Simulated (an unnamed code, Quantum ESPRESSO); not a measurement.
# 1T-PtSeTe, 1 layer: simulated STM images, part 2 of 4

What would a tunnelling microscope show on 1T-PtSeTe, 1 layer at either bias?

Quantum ESPRESSO 7.5; plane-wave DFT, PBEsol, GBRV ultrasoft pseudopotentials; geometry and cross-check by the unnamed code with PAW datasets.

So far. Step 2 (Relaxation with the unnamed code): The relaxation lowers the energy by 177 meV an atom.

## (3) Self-consistent run

The faces differ, yet the run goes without a dipole correction: the window maps sit close to the surface, but its vacuum levels are no clean work functions.

Level of this step: plane-wave DFT, PBEsol, GBRV ultrasoft pseudopotentials (Quantum ESPRESSO 7.5).

Contents of scf.in:

```
&control
  prefix = 'scf'
  outdir = './out'
  pseudo_dir = './pseudo'
  calculation = 'scf'
  tprnfor = .true.
/
&system
  ibrav = 0
  nat = 3
  ntyp = 3
  ecutwfc = 40
  ecutrho = 200
  occupations = 'smearing'
  smearing = 'gaussian'
  degauss = 0.01
/
&electrons
  conv_thr = 1e-07
  mixing_beta = 0.4
  electron_maxstep = 120
  mixing_mode = 'local-TF'
/
ATOMIC_SPECIES
  Te  127.6000  te_pbesol_v1.uspp.F.UPF
  Pt  195.0840  pt_pbesol_v1.4.uspp.F.UPF
  Se  78.9710  se_pbesol_v1.uspp.F.UPF
CELL_PARAMETERS angstrom
  3.88499999999853 0.00000000000000 0.00000000000000
  -1.94249999999927 3.36450869370127 0.00000000000000
  0.00000000000000 0.00000000000000 18.33232548110000
ATOMIC_POSITIONS crystal
  Te  0.666666666667 0.333333333333 0.428729655179
  Pt  -0.000000000000 0.000000000000 0.505759685963
  Se  0.333333333333 0.666666666667 0.576178398258
K_POINTS automatic
  12 12 1 0 0 0
```

The run is started by

```sh
$ OMP_NUM_THREADS=1 mpirun -n 4 pw.x -nk 4 -in scf.in > scf.out
```

Log:

```text
Program PWSCF v.7.5 starts
[citation notice left out]

     Parallel version (MPI & OpenMP), running on       4 processor cores
     Number of MPI processes:                 4
     Threads/MPI process:                     1

     MPI processes distributed on     1 nodes
[...]
Current dimensions of program PWSCF are:
     Max number of different atomic species (ntypx) = 10
     Max number of k-points (npk) =  40000
     Max angular momentum in pseudopotentials (lmaxx) =  4
     Message from routine setup:
     using ibrav=0 with symmetry is DISCOURAGED, use correct ibrav instead

     K-points division:     npool     =       4
     Subspace diagonalization in iterative solution of the eigenvalue problem:
     a serial algorithm will be used

     G-vector sticks info
     --------------------
     sticks:   dense  smooth     PW     G-vecs:    dense   smooth      PW
     Sum         745     595    169                77435    55333    8801

     Using Slab Decomposition

     bravais-lattice index     =            0
     lattice parameter (alat)  =       7.3416  a.u.
     unit-cell volume          =    1617.0626 (a.u.)^3
     number of atoms/cell      =            3
     number of atomic types    =            3
     number of electrons       =        28.00
     number of Kohn-Sham states=           18
     kinetic-energy cutoff     =      40.0000  Ry
     charge density cutoff     =     200.0000  Ry
     scf convergence threshold =      1.0E-07
     mixing beta               =       0.4000
     number of iterations used =            8  local-TF  mixing
     Exchange-correlation= SLA  PW   PSX  PSC
                           (   1   4  10   8   0   0   0)

     celldm(1)=   7.341586  celldm(2)=   0.000000  celldm(3)=   0.000000
     celldm(4)=   0.000000  celldm(5)=   0.000000  celldm(6)=   0.000000

     crystal axes: (cart. coord. in units of alat)
               a(1) = (   1.000000   0.000000   0.000000 )
               a(2) = (  -0.500000   0.866025   0.000000 )
               a(3) = (   0.000000   0.000000   4.718745 )

     reciprocal axes: (cart. coord. in units 2 pi/alat)
               b(1) = (  1.000000  0.577350 -0.000000 )
               b(2) = (  0.000000  1.154701  0.000000 )
               b(3) = (  0.000000 -0.000000  0.211921 )

     PseudoPot. # 1 for Te read from file:
     ./pseudo/te_pbesol_v1.uspp.F.UPF
     Pseudo is Ultrasoft + core correction, Zval =  6.0
     Generated by new atomic code, or converted to UPF format
     Using radial grid of  891 points,  5 beta functions with:
                l(1) =   0
                l(2) =   0
                l(3) =   1
                l(4) =   1
                l(5) =   2
     Q(r) pseudized with  6 coefficients,  rinner =    1.800   1.800   1.800
                                                       1.800   1.800

     PseudoPot. # 2 for Pt read from file:
     ./pseudo/pt_pbesol_v1.4.uspp.F.UPF
     Pseudo is Ultrasoft + core correction, Zval = 16.0
     Generated by new atomic code, or converted to UPF format
     Using radial grid of  985 points,  6 beta functions with:
                l(1) =   0
                l(2) =   0
                l(3) =   1
                l(4) =   1
                l(5) =   2
                l(6) =   2
     Q(r) pseudized with  8 coefficients,  rinner =    1.300   1.300   1.300
                                                       1.300   1.300

     PseudoPot. # 3 for Se read from file:
     ./pseudo/se_pbesol_v1.uspp.F.UPF
     Pseudo is Ultrasoft + core correction, Zval =  6.0
     Generated by new atomic code, or converted to UPF format
     Using radial grid of  877 points,  6 beta functions with:
                l(1) =   0
                l(2) =   0
                l(3) =   1
                l(4) =   1
                l(5) =   2
                l(6) =   2
     Q(r) pseudized with  8 coefficients,  rinner =    1.300   1.300   1.300
                                                       1.300   1.300

     atomic species   valence    mass     pseudopotential
     Te                6.00   127.60000     Te( 1.00)
     Pt               16.00   195.08400     Pt( 1.00)
     Se                6.00    78.97100     Se( 1.00)

      6 Sym. Ops. (no inversion) found

   Cartesian axes

     site n.     atom                  positions (alat units)
         1        Te     tau(   1) = (   0.5000000   0.2886751   2.0230660  )
         2        Pt     tau(   2) = (   0.0000000   0.0000000   2.3865511  )
         3        Se     tau(   3) = (  -0.0000000   0.5773503   2.7188391  )

     number of k points=    19  Gaussian smearing, width (Ry)=  0.0100
                       cart. coord. in units 2pi/alat
        k(    1) = (   0.0000000   0.0000000   0.0000000), wk =   0.0138889
        k(    2) = (   0.0000000   0.0962250   0.0000000), wk =   0.0833333
        k(    3) = (   0.0000000   0.1924501   0.0000000), wk =   0.0833333
        k(    4) = (   0.0000000   0.2886751   0.0000000), wk =   0.0833333
        k(    5) = (   0.0000000   0.3849002   0.0000000), wk =   0.0833333
        k(    6) = (   0.0000000   0.4811252   0.0000000), wk =   0.0833333
        k(    7) = (   0.0000000  -0.5773503   0.0000000), wk =   0.0416667
        k(    8) = (   0.0833333   0.1443376   0.0000000), wk =   0.0833333
        k(    9) = (   0.0833333   0.2405626   0.0000000), wk =   0.1666667
        k(   10) = (   0.0833333   0.3367877   0.0000000), wk =   0.1666667
[...]
k(   19) = (   0.3333333   0.5773503   0.0000000), wk =   0.0277778

     Dense  grid:    77435 G-vectors     FFT dimensions: (  36,  36, 160)

     Smooth grid:    55333 G-vectors     FFT dimensions: (  30,  30, 144)

     Initial potential from superposition of free atoms

     starting charge      27.4997, renormalised to      28.0000

     negative rho (up, down):  1.819E-01 0.000E+00
     Starting wfcs are   20 randomized atomic wfcs

     Self-consistent Calculation

     iteration #  1     ecut=    40.00 Ry     beta= 0.40
     Davidson diagonalization with overlap
     ethr =  1.00E-02,  avg # of iterations =  4.8

     negative rho (up, down):  1.663E-01 0.000E+00

     total energy              =    -280.35311324 Ry
     estimated scf accuracy    <       1.94748636 Ry

     iteration #  2     ecut=    40.00 Ry     beta= 0.40
[...]
negative rho (up, down):  1.609E-01 0.000E+00

[...]
total energy              =    -280.25646112 Ry
     estimated scf accuracy    <       0.48170135 Ry

     iteration #  3     ecut=    40.00 Ry     beta= 0.40
[...]
negative rho (up, down):  1.718E-01 0.000E+00

[...]
total energy              =    -280.34694746 Ry
     estimated scf accuracy    <       0.02643979 Ry

     iteration #  4     ecut=    40.00 Ry     beta= 0.40
[...]
negative rho (up, down):  1.774E-01 0.000E+00

[...]
total energy              =    -280.35047014 Ry
     estimated scf accuracy    <       0.01377380 Ry

     iteration #  5     ecut=    40.00 Ry     beta= 0.40
[...]
negative rho (up, down):  1.738E-01 0.000E+00

[...]
total energy              =    -280.35031730 Ry
     estimated scf accuracy    <       0.00263082 Ry

     iteration #  6     ecut=    40.00 Ry     beta= 0.40
[...]
negative rho (up, down):  1.721E-01 0.000E+00

[...]
total energy              =    -280.35092558 Ry
     estimated scf accuracy    <       0.00048637 Ry

     iteration #  7     ecut=    40.00 Ry     beta= 0.40
[...]
negative rho (up, down):  1.717E-01 0.000E+00

[...]
total energy              =    -280.35096165 Ry
     estimated scf accuracy    <       0.00009391 Ry

     iteration #  8     ecut=    40.00 Ry     beta= 0.40
[...]
negative rho (up, down):  1.704E-01 0.000E+00

[...]
total energy              =    -280.35094263 Ry
     estimated scf accuracy    <       0.00004830 Ry

     iteration #  9     ecut=    40.00 Ry     beta= 0.40
[...]
negative rho (up, down):  1.702E-01 0.000E+00

[...]
total energy              =    -280.35095153 Ry
     estimated scf accuracy    <       0.00000963 Ry

     iteration # 10     ecut=    40.00 Ry     beta= 0.40
[...]
negative rho (up, down):  1.699E-01 0.000E+00

[...]
total energy              =    -280.35094980 Ry
     estimated scf accuracy    <       0.00001001 Ry

     iteration # 11     ecut=    40.00 Ry     beta= 0.40
[...]
negative rho (up, down):  1.698E-01 0.000E+00

[...]
total energy              =    -280.35095114 Ry
     estimated scf accuracy    <       0.00000061 Ry

     iteration # 12     ecut=    40.00 Ry     beta= 0.40
[...]
negative rho (up, down):  1.698E-01 0.000E+00

[...]
total energy              =    -280.35095122 Ry
     estimated scf accuracy    <       0.00000050 Ry

     iteration # 13     ecut=    40.00 Ry     beta= 0.40
[...]
negative rho (up, down):  1.697E-01 0.000E+00

[...]
End of self-consistent calculation

          k = 0.0000 0.0000 0.0000 (  6951 PWs)   bands (ev):

   -53.7865 -53.7865 -53.7323 -14.4454 -12.3820  -5.9547  -5.9475  -5.9475
    -3.9672  -3.9672  -2.5719  -1.5035  -0.9536  -0.9536   1.7294   1.7294
     2.9456   3.8363

          k = 0.0000 0.0962 0.0000 (  6945 PWs)   bands (ev):

   -53.7870 -53.7866 -53.7322 -14.3807 -12.3732  -5.9908  -5.9071  -5.8585
    -4.0502  -4.0092  -2.7281  -1.4376  -1.0811  -0.9837   1.1966   1.6099
     3.2075   4.0458

          k = 0.0000 0.1925 0.0000 (  6931 PWs)   bands (ev):

   -53.7882 -53.7869 -53.7320 -14.1981 -12.3447  -6.0116  -5.7990  -5.6709
    -4.3593  -4.0971  -3.1075  -1.4870  -1.1354  -1.0985   0.3362   1.4040
     3.6918   4.3041

          k = 0.0000 0.2887 0.0000 (  6921 PWs)   bands (ev):

   -53.7898 -53.7873 -53.7318 -13.9351 -12.2891  -6.0143  -5.6655  -5.4900
    -4.8418  -4.1376  -3.3771  -1.8761  -1.4881  -1.2477   0.0753   1.3108
     3.6871   4.2241

          k = 0.0000 0.3849 0.0000 (  6921 PWs)   bands (ev):

   -53.7915 -53.7877 -53.7315 -13.6611 -12.1954  -6.2867  -5.5682  -5.5198
    -4.7940  -4.0322  -3.4535  -2.5718  -1.9955  -1.6772   0.4656   1.3337
     3.1256   4.7423

          k = 0.0000 0.4811 0.0000 (  6888 PWs)   bands (ev):

   -53.7927 -53.7880 -53.7313 -13.4622 -12.0778  -6.8137  -5.5319  -5.2606
    -4.6143  -3.7599  -3.3705  -3.2089  -2.5338  -2.1277   0.8699   1.3859
     2.8327   4.6116

[...]
the Fermi energy is    -0.4561 ev

!    total energy              =    -280.35095132 Ry
     estimated scf accuracy    <       0.00000006 Ry
     smearing contrib. (-TS)   =      -0.00000000 Ry
     internal energy E=F+TS    =    -280.35095132 Ry

     The total energy is F=E-TS. E is the sum of the following terms:
     one-electron contribution =    -858.41800031 Ry
     hartree contribution      =     432.90286118 Ry
     xc contribution           =    -100.32956119 Ry
     ewald contribution        =     245.49374900 Ry

     convergence has been achieved in  13 iterations

     negative rho (up, down):  1.697E-01 0.000E+00

     Forces acting on atoms (cartesian axes, Ry/au):

     atom    1 type  1   force =     0.00000000    0.00000000    0.00984550
     atom    2 type  2   force =     0.00000000    0.00000000    0.00728329
     atom    3 type  3   force =     0.00000000    0.00000000   -0.01712879

     Total force =     0.021056     Total SCF correction =     0.000225

[...]
=------------------------------------------------------------------------------=
   JOB DONE.
=------------------------------------------------------------------------------=
```

Numbers from this step:

* free energy: -3814.3690 eV
* Fermi energy: -0.4561 eV

## (4) Potential by pp.x

The electrostatic potential (plot_num = 11) is written and averaged over planes.

Contents of pot.in:

```
&inputpp
  prefix = 'scf'
  outdir = './out'
  filplot = 'pot.dat'
  plot_num = 11
/
```

The run is started by

```sh
$ OMP_NUM_THREADS=1 mpirun -n 4 pp.x -in pot.in > pot.out
```

Log:

```text
[banner, memory and clock lines left out]
Program POST-PROC v.7.5 starts

          URL

     ./out/scf.save/

     IMPORTANT: XC functional enforced from input :
     Exchange-correlation= PBESOL
                           (   1   4  10   8   0   0   0)
     Any further DFT definition will be discarded
     Please, verify this is what you really want

     negative rho (up, down):  1.697E-01 0.000E+00

     Calling punch_plot, plot_num =  11
     Writing data to file  pot.dat
     Message from routine chdens:
     namelist plot not found or invalid, exiting
```

Numbers from this step:

* slope of the potential above: -0.05741 eV/Å
* upper vacuum line continued to the top atoms, over the Fermi level: 5.241 eV
* slope of the potential below: -0.05761 eV/Å
* lower vacuum line continued to the bottom atoms, over the Fermi level: 4.342 eV

Electrostatic potential energy of an electron; zero at the Fermi level, which the smearing puts inside the gap. Table of potential energy, planar mean by z:

```csv
z (Å),"potential energy, planar mean (eV)"
0,4.79
1,4.74
2,4.68
3,4.62
4,4.56
5,4.48
6,4.12
7,1.25
8,16.8
9,-11.4
10,-7.62
11,-4.88
12,4.56
13,5.07
14,5.04
15,4.99
16,4.93
17,4.87
18,4.81
```

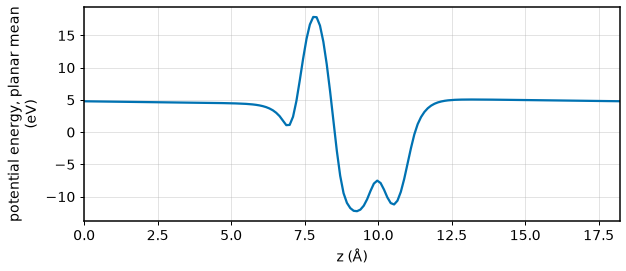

Potential energy, planar mean against z.

The vacuum slopes by 57 meV/Å, alike on both sides: the field of the images of an uncorrected polar slab, so these levels are no clean work functions.

## (5) Denser mesh at fixed density

An energy window needs more k-points and empty bands than the ground state, and tightly converged tails in the vacuum.

nscf.in, as its differences from the input of step 3:

```diff
@@ -1,7 +1,6 @@
 &control
-  prefix = 'scf'
+  prefix = 'nscf'
   outdir = './out'
   pseudo_dir = './pseudo'
-  calculation = 'scf'
-  tprnfor = .true.
+  calculation = 'nscf'
 /
@@ -16,5 +15,6 @@
   degauss = 0.01
+  nbnd = 21
 /
 &electrons
-  conv_thr = 1e-07
+  conv_thr = 1e-09
   mixing_beta = 0.4
@@ -22,2 +22,3 @@
   mixing_mode = 'local-TF'
+  diago_full_acc = .true.
 /
@@ -36,2 +37,2 @@
 K_POINTS automatic
-  12 12 1 0 0 0
+  18 18 1 0 0 0
```

The run is started by

```sh
$ cp -r out/scf.save out/nscf.save
$ cp out/scf.xml out/nscf.xml
$ OMP_NUM_THREADS=1 mpirun -n 4 pw.x -nk 1 -in nscf.in > nscf.out
```

Log:

```text
[banner, memory and clock lines left out]
Program PWSCF v.7.5 starts
[citation notice left out]

[...]
Message from routine setup:
[...]
bravais-lattice index     =            0
     lattice parameter (alat)  =       7.3416  a.u.
     unit-cell volume          =    1617.0626 (a.u.)^3
     number of atoms/cell      =            3
     number of atomic types    =            3
     number of electrons       =        28.00
     number of Kohn-Sham states=           21
     kinetic-energy cutoff     =      40.0000  Ry
     charge density cutoff     =     200.0000  Ry
     Exchange-correlation= SLA  PW   PSX  PSC
                           (   1   4  10   8   0   0   0)

[...]
PseudoPot. # 1 for Te read from file:
     ./pseudo/te_pbesol_v1.uspp.F.UPF
     Pseudo is Ultrasoft + core correction, Zval =  6.0
     Generated by new atomic code, or converted to UPF format
     Using radial grid of  891 points,  5 beta functions with:
                l(1) =   0
                l(2) =   0
                l(3) =   1
                l(4) =   1
                l(5) =   2
     Q(r) pseudized with  6 coefficients,  rinner =    1.800   1.800   1.800
                                                       1.800   1.800

     PseudoPot. # 2 for Pt read from file:
     ./pseudo/pt_pbesol_v1.4.uspp.F.UPF
     Pseudo is Ultrasoft + core correction, Zval = 16.0
     Generated by new atomic code, or converted to UPF format
     Using radial grid of  985 points,  6 beta functions with:
                l(1) =   0
                l(2) =   0
                l(3) =   1
                l(4) =   1
                l(5) =   2
                l(6) =   2
     Q(r) pseudized with  8 coefficients,  rinner =    1.300   1.300   1.300
                                                       1.300   1.300

     PseudoPot. # 3 for Se read from file:
     ./pseudo/se_pbesol_v1.uspp.F.UPF
     Pseudo is Ultrasoft + core correction, Zval =  6.0
     Generated by new atomic code, or converted to UPF format
     Using radial grid of  877 points,  6 beta functions with:
                l(1) =   0
                l(2) =   0
                l(3) =   1
                l(4) =   1
                l(5) =   2
                l(6) =   2
     Q(r) pseudized with  8 coefficients,  rinner =    1.300   1.300   1.300
                                                       1.300   1.300

     atomic species   valence    mass     pseudopotential
     Te                6.00   127.60000     Te( 1.00)
     Pt               16.00   195.08400     Pt( 1.00)
     Se                6.00    78.97100     Se( 1.00)

      6 Sym. Ops. (no inversion) found

[...]
number of k points=    37  Gaussian smearing, width (Ry)=  0.0100
[...]
Dense  grid:    77435 G-vectors     FFT dimensions: (  36,  36, 160)

     Smooth grid:    55333 G-vectors     FFT dimensions: (  30,  30, 144)

     The potential is recalculated from file :
     ./out/nscf.save/charge-density

     negative rho (up, down):  1.697E-01 0.000E+00
     Starting wfcs are   20 randomized atomic wfcs +    1 random wfcs

     Band Structure Calculation
     Davidson diagonalization with overlap
     c_bands:  1 eigenvalues not converged
     c_bands:  1 eigenvalues not converged
     c_bands:  1 eigenvalues not converged
     c_bands:  1 eigenvalues not converged

     ethr =  3.57E-12,  avg # of iterations =100.8

     End of band structure calculation

          k = 0.0000 0.0000 0.0000 (  6951 PWs)   bands (ev):

   -53.7909 -53.7909 -53.7367 -14.4483 -12.3845  -5.9577  -5.9512  -5.9512
    -3.9712  -3.9712  -2.5752  -1.5060  -0.9563  -0.9563   1.7264   1.7264
     2.9432   3.8347   4.0329   4.3050   5.4555

          k = 0.0000 0.0642 0.0000 (  6941 PWs)   bands (ev):

   -53.7911 -53.7909 -53.7367 -14.4193 -12.3806  -5.9831  -5.9330  -5.9027
    -4.0068  -3.9907  -2.6445  -1.4738  -1.0231  -0.9682   1.4589   1.6690
     3.0725   3.9496   4.0913   4.4630   5.4670

[...]
the Fermi energy is    -0.4624 ev
     (compare with:    -0.4561 eV, computed in scf)

[...]
```

Read from the output:

- Fermi energy: -0.4624 eV

(Continued in part 3 of 4.)

[Logs are printed without paths, hosts, clocks, repeated set-up lines and the standing remarks that a program may print on its own settings, such as how far it seeks lower states.]

[Hosts, paths, dates, database ids (printed as entryN), source tags and the programs' standing remarks are cut or masked in the printed files.]

[Maps of the electrostatic potential energy from the unnamed code leave out the sawtooth potential of an applied field or a dipole correction, so their vacuum need not be flat; planar profiles and work functions include it.]
